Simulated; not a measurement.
# Run report: AlGaN2, Wannier-function calculation

AlGaN2 (P-4m2, 4 atoms in the cell), computed with DFT, PBE, plane waves, PAW, no spin polarisation.

The structure was built on a prototype by a generator; it need not be a known phase. The geometry comes from this level: r2SCAN.

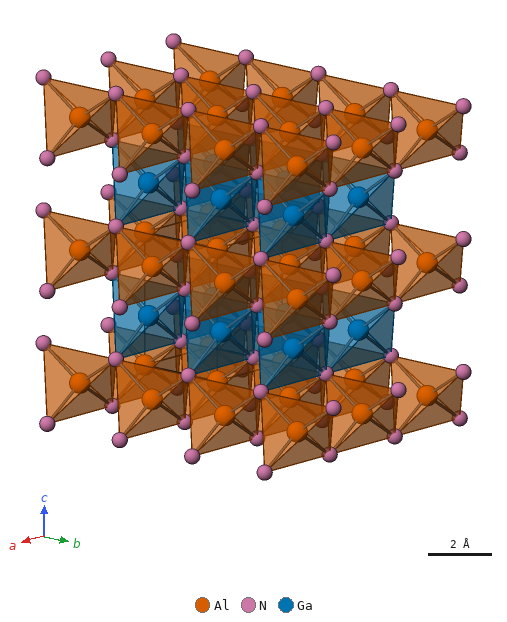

*The structure (polyhedral view of the cell of the calculation, repeated 2 × 3 × 2, seen at an oblique angle; polyhedra are completed across the faces of the cell). An atom can appear more than once, as a periodic image.*

The input
```yaml
crystal:
  lattice:
    - [3.1384692145, 0.0, 0.0]
    - [0.0, 3.1384692145, 0.0]
    - [0.0, 0.0, 4.42272072]
  atoms:
    - { symbol: Al, position: [0.0, 0.0, 0.0] }
    - { symbol: "N", position: [0.0, 0.5, 0.2390927587] }
    - { symbol: Ga, position: [0.5, 0.5, 0.5] }
    - { symbol: "N", position: [0.5, 0.0, 0.7609072413] }
kpoints:
  mp_grid: { grid: [6, 6, 4] }
  band_path:
    path:
      - [[0.0, 0.0, 0.0], [0.0, 0.5, 0.0], [0.5, 0.5, 1.542559355731e-33], [0.0, 0.0, 0.0], [-1.340189043741e-50, 0.0, 0.5], [-1.340189043741e-50, 0.5, 0.5], [0.5, 0.5, 0.5], [-1.340189043741e-50, 0.0, 0.5]]
      - [[0.0, 0.5, 0.0], [-1.340189043741e-50, 0.5, 0.5]]
      - [[0.5, 0.5, 1.542559355731e-33], [0.5, 0.5, 0.5]]
    npoints: 10
hamiltonian:
  xc: pbe
scf:
  occupations: { method: fixed }
  n_extra_bands: 6
output:
  forces: false
  stress: false
  eigenvalues: true
  wannier:
    kmesh: [2, 2, 2]
    projections: [{ species: "N", l: s, shell: 2 }, { species: "N", l: p, shell: 2 }]
    minimise: true
    write_hr: true
    conv_tol: 1.0e-08
    max_iter: 1000
  write_density: true
  write_potential: true
  elf: true
  volumetric_format: npy
```

File wannier.win
```
! dft wannier90 interface
! projections by site (counted from 0) and shell: 1 2S, 3 2S, 1 2P, 3 2P
! states of the run's bands (counted from 1): 8-13, combinations of 1-7
! their least projectability: 0.7990
num_bands = 8
num_wann  = 8
num_iter  = 2000
conv_tol = 1e-8
conv_window = 5
guiding_centres = true
write_hr = true

begin unit_cell_cart
Ang
             3.1384692145                      0.0                      0.0
                      0.0             3.1384692145                      0.0
                      0.0                      0.0               4.42272072
end unit_cell_cart

begin atoms_frac
Al                       0.0                      0.0                      0.0
N                        0.0                      0.5             0.2390927587
Ga                       0.5                      0.5                      0.5
N                        0.5                      0.0             0.7609072413
end atoms_frac

mp_grid = 2 2 2
```

Run on 4 threads of Arm Neoverse V2, 24 GiB of memory available, shared host.

Command:
```bash
dft run input.yaml --threads 4 --pin off --max-ram 3686MiB --backend cpu --events-out ev --progress --plain --runs-dir out
```

The program's output
```
scf.n_extra_bands = 6 over 13 filled bands (N_el = 26.0): the run solves 19 bands
Engine: dft, aarch64-unknown-linux-gnu
Pseudopotentials: kind: paw
Pseudopotential: Al, paw, valence charge 3, recommended cutoff 420 eV (normal), Al.paw
Pseudopotential: N, paw, valence charge 5, recommended cutoff 420 eV (normal), N.paw
Pseudopotential: Ga, paw, valence charge 13, recommended cutoff 420 eV (normal), Ga.paw
Functional definition: PBE
  parameter kappa = 0.804
  parameter beta = 0.06672455060314922
  exchange = pbe_x(kappa = kappa, mu = beta*pi^2/3)
  correlation = pbe_c(beta = beta)
Crystal: 4 atoms, lattice volume = 43.564 Å³
Basis set: ecut = 420 eV, 855 PW (Γ)
Bands: 19, of which v1, the nominal top of the filled ones, is band 13 counted from 1 (12 counted from 0)
Symmetry: 8 space group operations
Space group: P-4m2 (ITA 115), of the structure as read, at distance tolerance 3.5e-5 Å
k-points: 30 of 144 (time reversal used)
Non-local potential: Al, projectors of the file, l = 0: 2, l = 1: 2, l = 2: 1
Non-local potential: N, projectors of the file, l = 0: 2, l = 1: 2, l = 2: 1
Non-local potential: Ga, projectors of the file, l = 0: 2, l = 1: 2, l = 2: 3, l = 3: 1
PAW form: soft (Blöchl's): semilocal exchange-correlation on the pseudo side does not see the compensation charge
PAW one-centre angular grid: Al, 110 points (default); XC on 64 Gauss nodes
PAW one-centre angular grid: N, 110 points (default); XC on 64 Gauss nodes
PAW one-centre angular grid: Ga, 590 points (default); XC on 64 Gauss nodes
Initial density: superposition of atomic densities (neutral atoms: chi_scale 0, normalization atom), corrected by the library's trained network
Initial wavefunctions: pseudopotential atomic-orbital guess
Functional: x = pbe(κ = 0.804, μ = 0.2195149727645171), c = pbe(β = 0.06672455060314922)
SCF iter   1: F=—  HF=-5092.087290 eV  |F-HF|=—  |Δ(HF+E_count)|=         —  Δρ=1.05e-3  dr2=3.81e-4  ethr=1.77e-3  ⟨swp⟩=4.6  Hψ=2361  notcnv=0  defer=94
preconditioner: auto → none  [insulator: Δε(μ)=2.849 eV  Ē_g=16.947 eV  n_scr=14 (ndim 8)  ℏωp=28.7 eV  f_vac=0.000  ε∞_Penn≈3.9]
SCF iter   2: F=—  HF=-5092.087650 eV  |F-HF|=—  |Δ(HF+E_count)|=   3.60e-4  Δρ=5.27e-4  dr2=4.75e-5  ethr=1.46e-6  ⟨swp⟩=2.0  Hψ=1246  notcnv=0  defer=120
SCF iter   3: F=—  HF=-5092.087707 eV  |F-HF|=—  |Δ(HF+E_count)|=   5.72e-5  Δρ=2.06e-4  dr2=5.79e-6  ethr=1.83e-7  ⟨swp⟩=2.0  Hψ=846  notcnv=0  defer=70
SCF iter   4: F=—  HF=-5092.087729 eV  |F-HF|=—  |Δ(HF+E_count)|=   2.16e-5  Δρ=5.54e-5  dr2=4.63e-7  ethr=2.23e-8  ⟨swp⟩=2.0  Hψ=904  notcnv=0  defer=112
iter 5 did not close the SCF: its close was put off for the readings that it lacked (scf_convergence_deferred on its scf_iter line)
SCF iter   5: F=-5092.087730 eV  HF=-5092.087730 eV  |F-HF|=1.27e-7  |Δ(HF+E_count)|=   1.24e-6  Δρ=2.34e-5  dr2=9.92e-8  ethr=1.78e-9  ⟨swp⟩=2.0  Hψ=907  notcnv=0  defer=120
SCF iter   6: F=-5092.087730 eV  HF=-5092.087730 eV  |F-HF|=4.26e-9  |Δ(HF+E_count)|=   1.64e-7  Δρ=8.77e-6  dr2=2.38e-8  ethr=3.81e-10  ⟨swp⟩=5.9  Hψ=2798  notcnv=0
SCF 1 converged in 6 iterations: F = -5092.087730 eV  dr2 = 2.38e-8
  greatest PAW one-centre occupation: 0.995 electrons in one spin orbital (limit 2), on the Ga atom at site 2 (counted from 0), in its partial waves of l = 2
NSCF: frozen V_eff on 93 k-points
NSCF: frozen V_eff on 7 k-points
the Wannier pass solved 7 of the 8 points of its mesh, and has the states at the others by symmetry: states obtained by the crystal's operations at points that were solved too leave a residual of 1.48e-13 eV (read by the count's bands and the next), within 3.33e-5 eV
SCF converged after 6 iterations
Free energy (F): -5092.087730 eV
Harris-Foulkes:  -5092.087730 eV  (|F-HF|=4.26e-9)
Internal energy: -5092.087730 eV  (E = F + TS)
E sigma→0 (E₀):  -5092.087730 eV
Fermi energy:    8.442444 eV
--- Per-component energies (eV) ---
  E_band       = 2.341283
  E_kinetic    = 406.848905
  E_local      = -2466.749081  (includes V_loc(G=0)·N_el)
  E_nonlocal   = 529.881560
  E_hartree    = 1117.566868
  E_xc         = -230.736595
  E_vxc        = -242.239642  (∫ρ·V_xc dr)
  E_paw        = -2715.480954  (= ΣΔE_a)
  E_vpaw       = -460.530705  (= ΣTr[D̂ρ^β])
  E_aug_tail   = 0.000125  (compensation charges beyond the density's cutoff)
  E_ewald      = -1733.418557
  E_smearing   = -0.000000  (= −TS)
  E_closure    = 0.000000  (closes the sum)
  Σ components = -5092.087730   (vs F -5092.087730, Δ=0.00e0)
--- Band table (eV; the first three rows and the last of 30) ---
  k-point 0: bands = ["-7.0685", "-5.6544", "-4.5750", "-4.5750", "-4.5278", "-4.3733", "-3.2637", "2.9102", "6.1201", "6.1201", "8.2171", "8.4424", "8.4424", "11.2935", "12.0272", "16.0996", "19.7464", "19.7464", "19.8557"]
  k-point 1: bands = ["-6.8124", "-5.7349", "-4.5786", "-4.5786", "-4.5193", "-4.3732", "-3.7519", "3.5920", "6.3862", "6.3862", "7.1195", "8.0632", "8.0632", "12.3689", "12.8965", "16.3987", "18.6858", "20.1597", "20.1597"]
  k-point 2: bands = ["-6.3514", "-5.9977", "-4.5823", "-4.5823", "-4.4882", "-4.3731", "-4.2442", "4.5988", "5.8980", "6.8826", "6.8826", "7.4577", "7.4577", "13.6983", "13.8354", "16.4428", "17.7273", "19.7112", "20.6334"]
  k-point 29: bands = ["-5.6544", "-5.6544", "-4.5747", "-4.4152", "-4.3931", "-2.9979", "-2.9979", "3.2601", "4.0788", "4.4971", "5.1937", "5.2308", "5.2308", "14.6377", "14.6377", "17.3206", "19.3603", "19.5369", "19.5369"]
Wannier search: line search 1 of at most 1000: gauge-dependent spread (as the search counts it) 2.3012158 Å², largest recent change 6.6e-2 Å² and fall left 2.3e-4 Å² against conv_tol 1.0e-8 Å², 0 stops escaped
```

File rho_z.tsv
```
# z_ang	rho[e/angstrom^3]
# format = dft-planar-average/11
# lattice	3.138469215	0.000000000	0.000000000
# lattice	0.000000000	3.138469215	0.000000000
# lattice	0.000000000	0.000000000	4.422720720
# sites	4
# site	13	0.000000000	0.000000000	0.000000000
# site	7	0.000000000	1.569234607	1.057440498
# site	31	1.569234607	1.569234607	2.211360360
# site	7	1.569234607	0.000000000	3.365280222
0.000000	1.785625e-1
0.147424	1.915684e-1
0.294848	2.321997e-1
0.442272	3.022716e-1
0.589696	4.001559e-1
0.737120	5.057029e-1
0.884544	5.832034e-1
1.031968	6.136273e-1
1.179392	6.018200e-1
1.326816	5.545471e-1
1.474240	4.906506e-1
1.621664	4.620461e-1
1.769088	5.657529e-1
1.916512	9.326402e-1
2.063936	1.513135e0
2.211360	1.827590e0
2.358784	1.513135e0
2.506208	9.326402e-1
2.653632	5.657529e-1
2.801056	4.620461e-1
2.948480	4.906506e-1
3.095905	5.545471e-1
3.243329	6.018200e-1
3.390753	6.136273e-1
3.538177	5.832034e-1
3.685601	5.057029e-1
3.833025	4.001559e-1
3.980449	3.022716e-1
4.127873	2.321997e-1
4.275297	1.915684e-1
```

File v_z.tsv
```
# z_ang	v_es[eV]	v_tot[eV]
# format = dft-planar-average/11
# xc	pbe
# density_cutoff_ev	1680
# datasets	Al=:simpson_from_first_knot:soft	N=:simpson_from_first_knot:soft	Ga=:simpson_from_first_knot:soft
# lattice	3.138469215	0.000000000	0.000000000
# lattice	0.000000000	3.138469215	0.000000000
# lattice	0.000000000	0.000000000	4.422720720
# sites	4
# site	13	0.000000000	0.000000000	0.000000000
# site	7	0.000000000	1.569234607	1.057440498
# site	31	1.569234607	1.569234607	2.211360360
# site	7	1.569234607	0.000000000	3.365280222
0.000000	6.052149e0	-4.133139e0
0.147424	6.001571e0	-4.198361e0
0.294848	5.836581e0	-4.430611e0
0.442272	5.247037e0	-5.141748e0
0.589696	4.302139e0	-6.283992e0
0.737120	3.461627e0	-7.451159e0
0.884544	2.950116e0	-8.271557e0
1.031968	2.827353e0	-8.542894e0
1.179392	3.159735e0	-8.224235e0
1.326816	3.790540e0	-7.513077e0
1.474240	4.402471e0	-6.759208e0
1.621664	4.865640e0	-6.163726e0
1.769088	4.941762e0	-6.015599e0
1.916512	4.591189e0	-6.334015e0
2.063936	4.266291e0	-6.653482e0
2.211360	4.163168e0	-6.757800e0
2.358784	4.266291e0	-6.653482e0
2.506208	4.591189e0	-6.334015e0
2.653632	4.941762e0	-6.015599e0
2.801056	4.865640e0	-6.163726e0
2.948480	4.402471e0	-6.759208e0
3.095905	3.790540e0	-7.513077e0
3.243329	3.159735e0	-8.224235e0
3.390753	2.827353e0	-8.542894e0
3.538177	2.950116e0	-8.271557e0
3.685601	3.461627e0	-7.451159e0
3.833025	4.302139e0	-6.283992e0
3.980449	5.247037e0	-5.141748e0
4.127873	5.836581e0	-4.430611e0
4.275297	6.001571e0	-4.198361e0
```

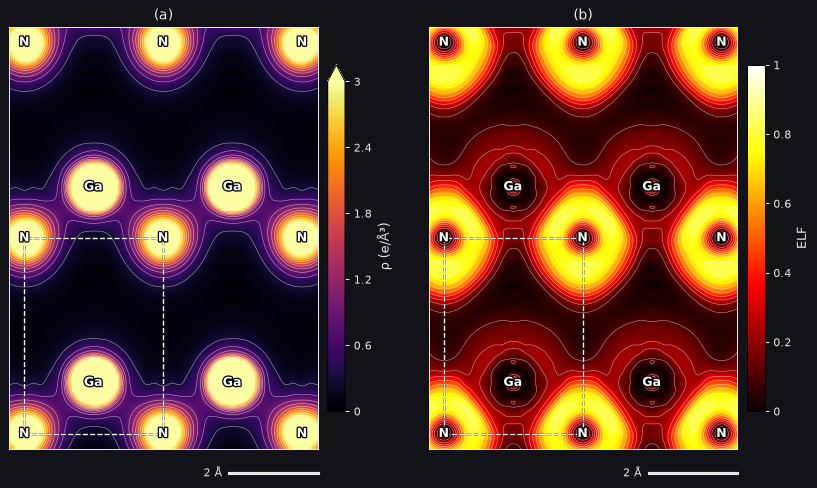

*(a) valence pseudo-density; (b) ELF on the (010) plane of the conventional cell.*

Atoms in the plane: N and Ga. Ga–N (1.95 Å): ρ at the midpoint is about 0.74 e/Å³; the ELF is about 0.45 at the midpoint. Away from the nuclei the density in this plane falls to 0.02 e/Å³ at its lowest. In a PAW calculation such maps are meaningful between the atoms, not at the nuclei.

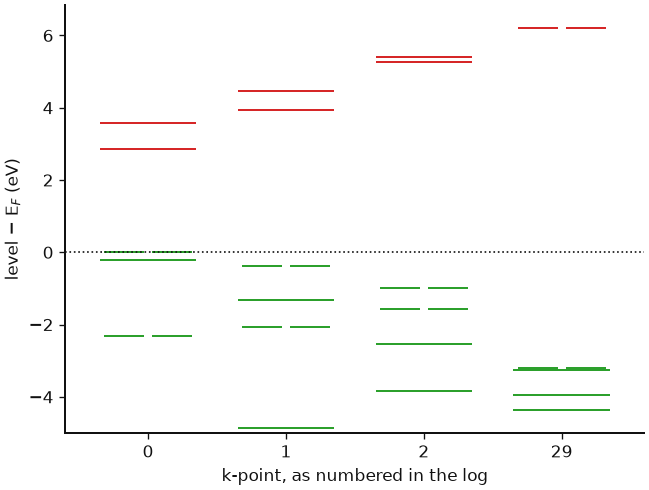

*Kohn–Sham levels near the Fermi level (dotted) at the few k-points that the log prints; levels within 0.02 eV of each other stand side by side.*

Among these points the highest filled and lowest empty levels are 2.85 eV apart, which is the gap on the mesh.

Key numbers

```tsv
quantity	value
outcome	converged
space group (tolerance 0.01 Å)	P-4m2 (115)
electrons treated	26
free energy	−5092.0877 eV
total spread of the Wannier functions	6.829 Å²
Fermi energy	8.442 eV
gap on the k-point mesh	2.85 eV
wall time	1.5 s (CPU time 5.5 s)
peak memory	0.32 GiB
```

Remarks

Settings chosen away from the usual ones: mesh.
